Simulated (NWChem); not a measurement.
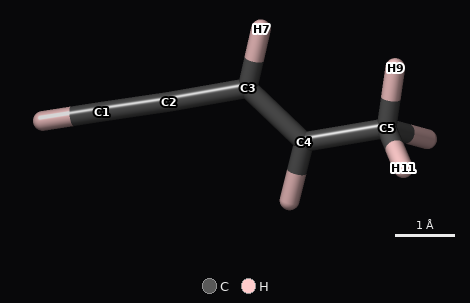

Figure 1. The structure (stick view, seen at a tilt; atoms are numbered from 1 in the order of the input). Bond lengths as drawn: C–C 1.20 to 1.48 Å and C–H 1.06 to 1.09 Å.

## Single-point calculation of C₅H₆ (charge +1) (part 1 of 4)

System: C₅H₆, charge +1, multiplicity 2.
Method: MP3/cc-pVDZ, UHF (NWChem 7.3.0).

The run did not end well. The geometry is that of the parent species in another charge or spin state. The geometry comes from this level: PBE0-D4/def2-TZVP.

Output
```
Northwest Computational Chemistry Package (NWChem) 7.3.0
             --------------------------------------------------------

           Job information
           ---------------

    nwchem branch   = 7.3.0
    use scalapack   = T
    input           = c5h6.nw
    prefix          = c5h6.
    data base       = ./c5h6.db
    status          = startup
    nproc           =        1

           Memory information
           ------------------

    heap     =     28835834 doubles =      220.0 Mbytes
    stack    =    115343359 doubles =      880.0 Mbytes
    global   =    144179200 doubles =     1100.0 Mbytes (distinct from heap & stack)
    total    =    288358393 doubles =     2200.0 Mbytes
    verify   = yes
    hardfail = no

           Directory information
           ---------------------

  0 permanent = .
  0 scratch   = .

                                NWChem Input Module
                                -------------------

 Scaling coordinates for geometry "geometry" by  1.889725989
 (inverse scale =  0.529177249)

                             Geometry "geometry" -> ""
                             -------------------------

 Output coordinates in angstroms (scale by  1.889725989 to convert to a.u.)

  No.       Tag          Charge          X              Y              Z
 ---- ---------------- ---------- -------------- -------------- --------------
    1 C                    6.0000    -1.51660000     1.70060000     2.00360000
    2 C                    6.0000    -0.73910000     1.14370000     1.27290000
    3 C                    6.0000     0.20420000     0.51100000     0.42620000
    4 C                    6.0000    -0.09290000    -0.48310000    -0.41390000
    5 C                    6.0000     0.88970000    -1.15110000    -1.30460000
    6 H                    1.0000    -2.21050000     2.18770000     2.64640000
    7 H                    1.0000     1.22720000     0.87720000     0.48380000
    8 H                    1.0000    -1.12100000    -0.83400000    -0.45600000
    9 H                    1.0000     1.88970000    -0.72950000    -1.18940000
   10 H                    1.0000     0.59360000    -1.05520000    -2.35430000
   11 H                    1.0000     0.94120000    -2.22430000    -1.09400000

      Atomic Mass
      -----------

      C                 12.000000
      H                  1.007825

 Effective nuclear repulsion energy (a.u.)     138.7451378922

            Nuclear Dipole moment (a.u.)
            ----------------------------
        X                 Y               Z
 ---------------- ---------------- ----------------
   -11.7314189371    16.1543226134    18.7870888607

            XYZ format geometry
            -------------------
    11
 geometry
 C                    -1.51660000     1.70060000     2.00360000
 C                    -0.73910000     1.14370000     1.27290000
 C                     0.20420000     0.51100000     0.42620000
 C                    -0.09290000    -0.48310000    -0.41390000
 C                     0.88970000    -1.15110000    -1.30460000
 H                    -2.21050000     2.18770000     2.64640000
 H                     1.22720000     0.87720000     0.48380000
 H                    -1.12100000    -0.83400000    -0.45600000
 H                     1.88970000    -0.72950000    -1.18940000
 H                     0.59360000    -1.05520000    -2.35430000
 H                     0.94120000    -2.22430000    -1.09400000

 ==============================================================================
                                internuclear distances
 ------------------------------------------------------------------------------
       center one      |      center two      | atomic units |  angstroms
 ------------------------------------------------------------------------------
    2 C                |   1 C                |     2.27441  |     1.20356
    3 C                |   2 C                |     2.67717  |     1.41670
    4 C                |   3 C                |     2.52282  |     1.33502
    5 C                |   4 C                |     2.80615  |     1.48495
    6 H                |   1 C                |     2.01054  |     1.06393
    7 H                |   3 C                |     2.05620  |     1.08809
    8 H                |   4 C                |     2.05441  |     1.08715
    9 H                |   5 C                |     2.06233  |     1.09134
   10 H                |   5 C                |     2.06901  |     1.09487
   11 H                |   5 C                |     2.06902  |     1.09488
 ------------------------------------------------------------------------------
                         number of included internuclear distances:         10
 ==============================================================================

 ==============================================================================
                                 internuclear angles
 ------------------------------------------------------------------------------
        center 1       |       center 2       |       center 3       |  degrees
 ------------------------------------------------------------------------------
    2 C                |   1 C                |   6 H                |   179.52
    1 C                |   2 C                |   3 C                |   178.44
    2 C                |   3 C                |   4 C                |   124.09
    2 C                |   3 C                |   7 H                |   116.36
    4 C                |   3 C                |   7 H                |   119.55
    3 C                |   4 C                |   5 C                |   124.41
    3 C                |   4 C                |   8 H                |   118.37
    5 C                |   4 C                |   8 H                |   117.22
    4 C                |   5 C                |   9 H                |   111.67
    4 C                |   5 C                |  10 H                |   110.90
    4 C                |   5 C                |  11 H                |   110.90
    9 H                |   5 C                |  10 H                |   108.37
    9 H                |   5 C                |  11 H                |   108.38
   10 H                |   5 C                |  11 H                |   106.44
 ------------------------------------------------------------------------------
                            number of included internuclear angles:         14
 ==============================================================================

                      Basis "ao basis" -> "" (spherical)
                      -----
  [basis functions not shown]

 Summary of "ao basis" -> "" (spherical)
 ------------------------------------------------------------------------------
       Tag                 Description            Shells   Functions and Types
 ---------------- ------------------------------  ------  ---------------------
 C                          cc-pVDZ                  6       14   3s2p1d
 H                          cc-pVDZ                  3        5   2s1p

                                 NWChem SCF Module
                                 -----------------

  ao basis        = "ao basis"
  functions       =   100
  atoms           =    11
  alpha electrons =    18
  beta  electrons =    17
  charge          =   1.00
  wavefunction    = UHF
  input vectors   = atomic
  output vectors  = ./c5h6.movecs
  use symmetry    = F
  symmetry adapt  = F

 Summary of "ao basis" -> "ao basis" (spherical)
 ------------------------------------------------------------------------------
       Tag                 Description            Shells   Functions and Types
 ---------------- ------------------------------  ------  ---------------------
 C                          cc-pVDZ                  6       14   3s2p1d
 H                          cc-pVDZ                  3        5   2s1p

 Forming initial guess at       0.1s

      Superposition of Atomic Density Guess
      -------------------------------------

 Sum of atomic energies:        -191.32640455

 Renormalizing density from      36.00 to     35

      Non-variational initial energy
      ------------------------------

 Total energy =    -190.498130
 1-e energy   =    -514.517204
 2-e energy   =     185.273936
 HOMO         =      -0.559432
 LUMO         =      -0.310730

 Starting SCF solution at       0.8s

 ----------------------------------------------
         Quadratically convergent UHF

 Convergence threshold     :          1.000E-08
 Maximum no. of iterations :           80
 Integral*density screening:          1.000E-10
 ----------------------------------------------

              iter       energy          gnorm     gmax       time
             ----- ------------------- --------- --------- --------
                 1     -192.3736630333  7.50D-01  9.74D-02      3.0
                 2     -192.4782751263  4.62D-02  1.39D-02     10.3
                 3     -192.4803403585  6.11D-03  1.92D-03     25.9
                 4     -192.4803772141  1.42D-04  5.09D-05     49.3
  ga_iter_lsolve: convergence stagnant ... aborting solve
                 5     -192.4803772447  2.97D-07  1.19D-07     82.5
                 6     -192.4803772447  9.11D-10  3.96D-10    105.5

       Final UHF  results
       ------------------

         Total SCF energy =   -192.480377244678
      One electron energy =   -524.777974918682
      Two electron energy =    193.552459781832
 Nuclear repulsion energy =    138.745137892171

                       Sz =      0.5000
                 Sz(Sz+1) =      0.7500
                      S^2 =      0.8814

        Time for solution =    104.7s

          Final alpha eigenvalues
          -----------------------

              1
    1  -11.5284
    2  -11.5200
    3  -11.5007
    4  -11.4840
    5  -11.4268
    6   -1.3683
    7   -1.2876
    8   -1.1780
    9   -1.0355
   10   -0.9609
   11   -0.9129
   12   -0.8425
   13   -0.7842
   14   -0.7592
   15   -0.7247
   16   -0.7072
   17   -0.6412
   18   -0.6135
   19   -0.1274
   20   -0.0201
   21    0.0255
   22    0.0353
   23    0.0442
   24    0.0605
   25    0.0792
   26    0.1019
   27    0.1139
   28    0.2089

          Final beta eigenvalues
          ----------------------

              1
    1  -11.5198
    2  -11.5145
    3  -11.4931
    4  -11.4821
    5  -11.4278
    6   -1.3385
    7   -1.2496
    8   -1.1601
    9   -1.0231
   10   -0.9497
   11   -0.9040
   12   -0.8403
   13   -0.7561
   14   -0.7518
   15   -0.7231
   16   -0.6351
   17   -0.6285
   18   -0.2419
   19   -0.0462
   20   -0.0151
   21    0.0269
   22    0.0382
   23    0.0514
   24    0.0800
   25    0.0989
   26    0.1073
   27    0.1151
   28    0.2136

                    UHF Final Alpha Molecular Orbital Analysis
                    ------------------------------------------

 Vector    6  Occ=1.000000D+00  E=-1.368250D+00
              MO Center= -4.7D-02,  1.5D-01,  1.6D-01, r^2= 1.7D+00
   Bfn.  Coefficient  Atom+Function         Bfn.  Coefficient  Atom+Function
  ----- ------------  ---------------      ----- ------------  ---------------
    30      0.284672   3 C  s                44      0.278491   4 C  s
    31      0.216479   3 C  s                45      0.184833   4 C  s
    16      0.169243   2 C  s

 Vector    7  Occ=1.000000D+00  E=-1.287568D+00
              MO Center= -9.0D-01,  1.1D+00,  1.3D+00, r^2= 2.6D+00
   Bfn.  Coefficient  Atom+Function         Bfn.  Coefficient  Atom+Function
  ----- ------------  ---------------      ----- ------------  ---------------
     3      0.348103   1 C  s                 2      0.317538   1 C  s
    16      0.271464   2 C  s

 Vector    8  Occ=1.000000D+00  E=-1.177969D+00
              MO Center=  3.5D-01, -4.0D-01, -4.5D-01, r^2= 3.5D+00
   Bfn.  Coefficient  Atom+Function         Bfn.  Coefficient  Atom+Function
  ----- ------------  ---------------      ----- ------------  ---------------
    58     -0.293595   5 C  s                31      0.269019   3 C  s
     3     -0.236379   1 C  s                30      0.211925   3 C  s
    59     -0.154918   5 C  s

 Vector    9  Occ=1.000000D+00  E=-1.035510D+00
              MO Center=  5.0D-02,  1.7D-02,  1.1D-02, r^2= 3.8D+00
   Bfn.  Coefficient  Atom+Function         Bfn.  Coefficient  Atom+Function
  ----- ------------  ---------------      ----- ------------  ---------------
    44      0.230650   4 C  s                33     -0.196948   3 C  py
    45      0.182186   4 C  s                34     -0.174408   3 C  pz
    58     -0.172892   5 C  s                81      0.172585   8 H  s
    17     -0.165766   2 C  s

 Vector   10  Occ=1.000000D+00  E=-9.608928D-01
              MO Center= -7.8D-01,  8.6D-01,  1.0D+00, r^2= 4.5D+00
   Bfn.  Coefficient  Atom+Function         Bfn.  Coefficient  Atom+Function
  ----- ------------  ---------------      ----- ------------  ---------------
     3      0.296918   1 C  s                71      0.256993   6 H  s
    17     -0.222679   2 C  s                32      0.206936   3 C  px
    46      0.189618   4 C  px               81     -0.179230   8 H  s
    76      0.167809   7 H  s                16     -0.165395   2 C  s
     4     -0.159201   1 C  px                6      0.159855   1 C  pz

 Vector   11  Occ=1.000000D+00  E=-9.129494D-01
              MO Center= -9.4D-01,  1.0D+00,  1.2D+00, r^2= 4.2D+00
   Bfn.  Coefficient  Atom+Function         Bfn.  Coefficient  Atom+Function
  ----- ------------  ---------------      ----- ------------  ---------------
    71      0.270315   6 H  s                 4     -0.237216   1 C  px
     6      0.216531   1 C  pz               18      0.186031   2 C  px
    46     -0.183371   4 C  px               20     -0.180524   2 C  pz
    32     -0.175595   3 C  px                5      0.163027   1 C  py
    34      0.159561   3 C  pz

 Vector   12  Occ=1.000000D+00  E=-8.425198D-01
              MO Center=  4.1D-01, -9.0D-02, -1.9D-01, r^2= 2.5D+00
   Bfn.  Coefficient  Atom+Function         Bfn.  Coefficient  Atom+Function
  ----- ------------  ---------------      ----- ------------  ---------------
    32      0.279795   3 C  px               76      0.254929   7 H  s
    47     -0.250690   4 C  py               48     -0.222944   4 C  pz
    33      0.208201   3 C  py               60     -0.199564   5 C  px
    86     -0.151332   9 H  s

 Vector   13  Occ=1.000000D+00  E=-7.841828D-01
              MO Center=  5.2D-01, -9.0D-01, -9.7D-01, r^2= 2.5D+00
   Bfn.  Coefficient  Atom+Function         Bfn.  Coefficient  Atom+Function
  ----- ------------  ---------------      ----- ------------  ---------------
    62     -0.259251   5 C  pz               91      0.247584  10 H  s
    96     -0.247632  11 H  s                61      0.240536   5 C  py
    48     -0.175180   4 C  pz               47      0.162464   4 C  py

 Vector   14  Occ=1.000000D+00  E=-7.592269D-01
              MO Center=  4.4D-01, -6.2D-01, -6.9D-01, r^2= 2.7D+00
   Bfn.  Coefficient  Atom+Function         Bfn.  Coefficient  Atom+Function
  ----- ------------  ---------------      ----- ------------  ---------------
    46      0.277597   4 C  px               61      0.254473   5 C  py
    62      0.250620   5 C  pz               32     -0.183618   3 C  px
    91     -0.177170  10 H  s                96     -0.177130  11 H  s
    76     -0.172607   7 H  s                48     -0.164012   4 C  pz
    81     -0.150704   8 H  s

 Vector   15  Occ=1.000000D+00  E=-7.246924D-01
              MO Center=  8.4D-01, -8.6D-01, -1.0D+00, r^2= 2.1D+00
   Bfn.  Coefficient  Atom+Function         Bfn.  Coefficient  Atom+Function
  ----- ------------  ---------------      ----- ------------  ---------------
    86      0.351522   9 H  s                60      0.344737   5 C  px
    46     -0.232543   4 C  px               81      0.213643   8 H  s
    61      0.162574   5 C  py               63      0.154020   5 C  px

 Vector   16  Occ=1.000000D+00  E=-7.072381D-01
              MO Center= -4.8D-01,  6.3D-01,  7.3D-01, r^2= 4.6D+00
   Bfn.  Coefficient  Atom+Function         Bfn.  Coefficient  Atom+Function
  ----- ------------  ---------------      ----- ------------  ---------------
     6     -0.249409   1 C  pz                5      0.231259   1 C  py
    20     -0.218784   2 C  pz               19      0.202909   2 C  py
    34     -0.172152   3 C  pz               33      0.159651   3 C  py
```

Timing: the NWChem run behind this (11 atoms in its input) lasted 1.8 min of wall time on one thread of AMD EPYC 7R43 (Zen 3). Launch command: `nwchem c5h6.nw > c5h6.out`. The host was shared, so the time is rough.
